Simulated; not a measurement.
**A series of single points on Pt2HS4**

System: Pt2HS4 (slab, 14 atoms in the cell).
Method: DFT PBE+D3(BJ), scalar-relativistic, plane waves, PAW, PAW set soft_1, no spin polarisation.

The 8 runs differ only in the geometry, by a shift of atoms along one path in a fixed cell. The shift s is measured from run 5: H13 moves along the Cartesian direction (0.00, 0.00, 1.00), and H14 with it in fixed proportion.

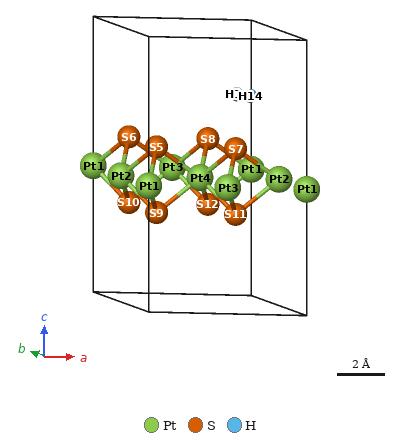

Figure 1. The structure of run 5 (ball-and-stick view of the cell of the calculation, with the vacuum cut short, seen slightly off an axis; atoms are numbered from 1 in the order of the input). An atom can appear more than once, as a periodic image.

**Input of run 5**
```yaml
crystal:
  lattice:
    - [6.8569277558, 0.0, 0.0]
    - [-3.4284638779, 5.9382736284, 0.0]
    - [0.0, 0.0, 20.8345022645]
  atoms:
    - { symbol: Pt, position: [0.0, 0.0, 0.2600134653] }
    - { symbol: Pt, position: [0.0, 0.5, 0.2600134653] }
    - { symbol: Pt, position: [0.5, 0.0, 0.2600134653] }
    - { symbol: Pt, position: [0.5, 0.5, 0.2600134653] }
    - { symbol: S, position: [0.1666666667, 0.3333333333, 0.3280377029] }
    - { symbol: S, position: [0.1666666667, 0.8333333333, 0.3280377029] }
    - { symbol: S, position: [0.6666666667, 0.3333333333, 0.3280377029] }
    - { symbol: S, position: [0.6666666667, 0.8333333333, 0.3280377029] }
    - { symbol: S, position: [0.1666666667, 0.3333333333, 0.1919892277] }
    - { symbol: S, position: [0.1666666667, 0.8333333333, 0.1919892277] }
    - { symbol: S, position: [0.6666666667, 0.3333333333, 0.1919892277] }
    - { symbol: S, position: [0.6666666667, 0.8333333333, 0.1919892277] }
    - { symbol: H, position: [0.8017585, 0.6982415, 0.4264321821] }
    - { symbol: H, position: [0.8649081666, 0.6350918334, 0.4264321821] }
basis:
  ecutwfc: 420
kpoints:
  mp_grid: { grid: [6, 6, 1] }
hamiltonian:
  xc: pbe
  pseudopotentials: { kind: paw, paw: { folder: soft_1 } }
  dispersion: d3bj
scf:
  occupations: { method: gaussian, width: 0.1 }
output:
  forces: true
  eigenvalues: true
efield:
  axis: 3
  dipole_correction: true
  ramp_width: 0.04
```

Command:
```bash
dft run input.yaml --threads 2 --pin off --max-ram 6144MiB --backend cpu --events-out ev --progress --plain --runs-dir out
```

Run 7 differs from it as follows:
```diff
-    - { symbol: H, position: [0.8017585, 0.6982415, 0.4264321821] }
-    - { symbol: H, position: [0.8649081666, 0.6350918334, 0.4264321821] }
+    - { symbol: H, position: [0.8017585, 0.6982415, 0.4720296237] }
+    - { symbol: H, position: [0.8649081666, 0.6350918334, 0.4720296237] }
```

**Results, with one run withheld**

```tsv
run	shift s of H13 (Å)	free energy per atom, from the lowest run given (meV)	force along the path (eV/Å)
1	−1.6000	116.21	1.967
2	−0.9600	52.59	0.946
3	−0.6400	33.87	0.709
4	−0.3200	19.73	0.533
5	0.0000	9.49	0.360
6	0.5500	0.87	0.101
7	0.9500	?	?
8	1.5500	0.00	−0.025
```

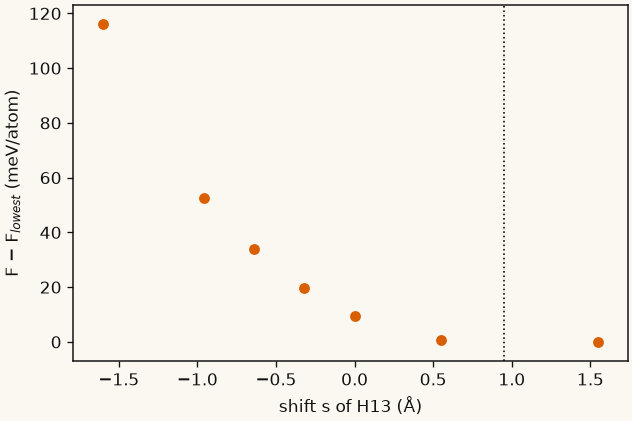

Figure 2. Free energy per atom of the runs given; the dotted line marks run 7.

Estimate the energy of run 7 from the others.

A cubic polynomial in the coordinate, fitted to the 7 runs given, misses them by at most 1.16 meV per atom. With x = s + 0.2029, it reads F = 14.948 − 31.712 x + 22.008 x² − 5.0283 x³ (meV per atom). At run 7 it gives −0.07 meV per atom, and the run itself gives −0.56. The slope of the fit gives a force −dF/ds of 0.014 eV/Å along the path (summed over the atoms that move), and the printed forces give 0.011 eV/Å. The fit has its minimum at s = 1.0939 Å.

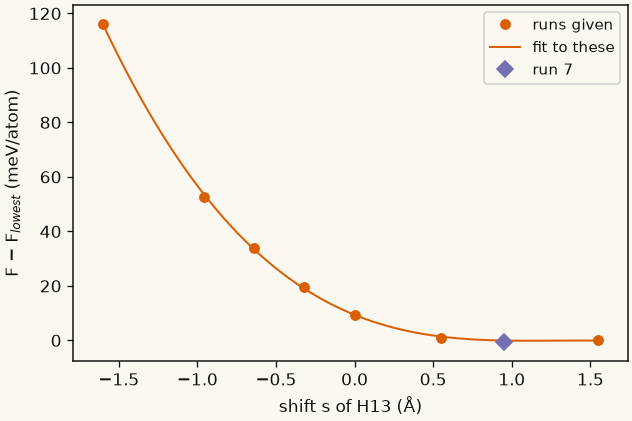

Figure 3. The fit and the withheld run.

**Output, shortened to warnings, some set-up lines, iterations and results (run 7)**
```
Basis set: ecut = 420 eV, 16605 PW (Γ), exchange–correlation on 96×96×288 points (8 copies of the dense FFT grid, shifted against one another)
Symmetry: 2 space group operations
k-points: 13 of 36 (time reversal used)
[...]
SCF iter   1: F=—  HF=-57352.603007 eV  |F-HF|=—  |Δ(HF+E_count)|=         —  Δρ=4.94e-2  dr2=2.69e1  ethr=3.10e-3  p=-0.000 e·Å  D=-1.28e-7 V/Å  ΔV_dip=0.00 eV  …
SCF iter   2: F=—  HF=-57348.459825 eV  |F-HF|=—  |Δ(HF+E_count)|=    4.14e0  Δρ=1.49e-2  dr2=2.13e0  ethr=3.10e-3  p=0.026 e·Å  D=5.46e-3 V/Å  ΔV_dip=-0.11 eV  …
SCF iter   3: F=—  HF=-57348.019285 eV  |F-HF|=—  |Δ(HF+E_count)|=   4.41e-1  Δρ=7.72e-3  dr2=6.86e-1  ethr=1.74e-3  p=-0.004 e·Å  D=-8.88e-4 V/Å  ΔV_dip=0.02 eV  …
SCF iter   4: F=—  HF=-57347.789409 eV  |F-HF|=—  |Δ(HF+E_count)|=   2.30e-1  Δρ=1.03e-3  dr2=1.50e-2  ethr=5.63e-4  p=-0.001 e·Å  D=-2.03e-4 V/Å  ΔV_dip=0.00 eV  …
SCF iter   5: F=—  HF=-57347.786515 eV  |F-HF|=—  |Δ(HF+E_count)|=   2.89e-3  Δρ=2.30e-4  dr2=6.64e-4  ethr=1.23e-5  p=0.004 e·Å  D=8.60e-4 V/Å  ΔV_dip=-0.02 eV  …
SCF iter   6: F=—  HF=-57347.786835 eV  |F-HF|=—  |Δ(HF+E_count)|=   3.20e-4  Δρ=5.63e-5  dr2=3.05e-5  ethr=5.45e-7  p=0.006 e·Å  D=1.29e-3 V/Å  ΔV_dip=-0.03 eV  …
SCF iter   7: F=—  HF=-57347.786686 eV  |F-HF|=—  |Δ(HF+E_count)|=   1.49e-4  Δρ=1.20e-5  dr2=1.75e-6  ethr=2.50e-8  p=0.006 e·Å  D=1.38e-3 V/Å  ΔV_dip=-0.03 eV  …
SCF iter   8: F=—  HF=-57347.786690 eV  |F-HF|=—  |Δ(HF+E_count)|=   4.12e-6  Δρ=6.74e-6  dr2=1.01e-6  ethr=1.43e-9  p=0.007 e·Å  D=1.40e-3 V/Å  ΔV_dip=-0.03 eV  …
SCF iter   9: F=-57347.786690 eV  HF=-57347.786690 eV  |F-HF|=1.16e-7  |Δ(HF+E_count)|=   4.83e-8  Δρ=1.88e-6  dr2=4.93e-8  ethr=8.20e-11  p=0.007 e·Å  D=1.41e-3 V/Å  …
SCF 1 converged in 9 iterations: F = -57347.786690 eV  dr2 = 4.93e-8
SCF converged after 9 iterations
Free energy (F): -57347.786690 eV
Harris-Foulkes:  -57347.786690 eV  (|F-HF|=1.16e-7)
Internal energy: -57347.757021 eV  (E = F + TS)
E sigma→0 (E₀):  -57347.771855 eV
Entropy (-TS):   -0.029669 eV (-2.119 meV/atom)
Fermi energy:    -0.867861 eV
Dipole field:    D = 0.001404 V/Å  (p = 0.006584 e·Å, saw-weighted, corrected)
Work function:   Φ+ = 5.1527 eV   Φ− = 5.1820 eV
Levels:          The Fermi level and band energies are counted from a zero that moves with the ramp; work functions are not
--- Per-component energies (eV) ---
  E_band       = -2692.960553
  E_kinetic    = 3242.830077
  E_local      = -86159.962230  (includes V_loc(G=0)·N_el)
  E_nonlocal   = 1094.084461
  E_hartree    = 41117.480161
  E_xc         = -1648.081117
  E_vxc        = -1756.552136  (∫ρ·V_xc dr)
  E_paw        = -42804.315041  (= ΣΔE_a)
  E_vpaw       = -1348.615906  (= ΣTr[D̂ρ^β])
  E_aug_tail   = 0.002486  (compensation charges beyond the density's cutoff)
  E_efield     = 0.000005  (sawtooth field / dipole correction)
  E_vefield    = 0.244594  (∫n·V_field dr)
  E_ewald      = 27813.678059
  E_disp       = -3.473881  (pairwise vdW)
  E_smearing   = -0.029669  (= −TS)
  E_closure    = 0.000000  (closes the sum)
  Σ components = -57347.786690   (vs F -57347.786690, Δ=0.00e0)
--- Forces (eV/Å), atoms counted from 1 ---
  atom   1  Pt    -0.00090015     0.00888539     0.00744362
  atom   2  Pt     0.00674095    -0.00389189     0.00856402
  atom   3  Pt     0.00045121    -0.00026051     0.02235020
  atom   4  Pt    -0.00814505    -0.00366314     0.00744362
  atom   5  S     -0.00239859     0.00138483    -0.01665158
  atom   6  S      0.03229131     0.01468068    -0.03318216
  atom   7  S      0.00343181    -0.03530543    -0.03318216
  atom   8  S     -0.03101800     0.01790825    -0.03088862
  atom   9  S      0.00048611    -0.00028065     0.02211742
  atom  10  S      0.00178897     0.00118079     0.01195870
  atom  11  S     -0.00012811    -0.00213968     0.01195870
  atom  12  S     -0.00118586     0.00068466     0.01078022
  atom  13  H     -0.03577337     0.02065377     0.00499785
  atom  14  H      0.03435784    -0.01983651     0.00630949
  max |Σ_I F_I| component: 1.93e-5 eV/Å
```

Notes: Spin–orbit coupling is left out, which matters for Pt.

Run times: 8 timed runs behind this (PBE+D3(BJ) single point; inputs of 14 atoms) needed 16 to 18 s of wall time each (median 16 s), on 2 threads of Intel Xeon 6975P-C (Granite Rapids). The hosts were shared, and the program was a development build.
